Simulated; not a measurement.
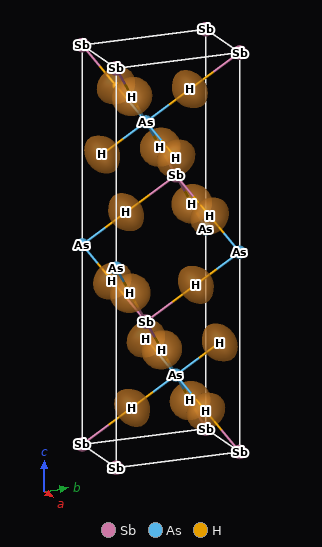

The picture shows: SbAsH₆. Isosurface of the ELF at 0.85 (orange), seen slightly off an axis. Core shells and regions of very low density are left out. Sticks mark near contacts.

Space group R-3m (the run itself found R-3); a cell that goes back to a database of computed crystals (as listed there, or changed since), not necessarily the ambient phase; started from the KCrF6-148 prototype, which need not be the ambient phase.

Computed with DFT, PBEsol, plane waves, PAW.

In a PAW calculation such maps are meaningful between the atoms, not at the nuclei.

> Where are the electrons localised?

The ELF exceeds this value in 18 regions around hydrogen nuclei, counted in one cell of 24 atoms. Regions shared between cells count once. Along the contacts the grid gives the following. As–H (1.76 Å): the ELF climbs to about 1 towards the hydrogen, as it does in any bond to H. Sb–H (2.01 Å): the ELF climbs to about 1 towards the hydrogen.

Time and hardware: the PBEsol relaxation behind this (8 atoms in its input) took 1.7 min of wall time on 4 threads of AMD EPYC (Zen 3), with a peak memory of 0.46 GiB. The host was shared, so the time is rough. The program was a development build.
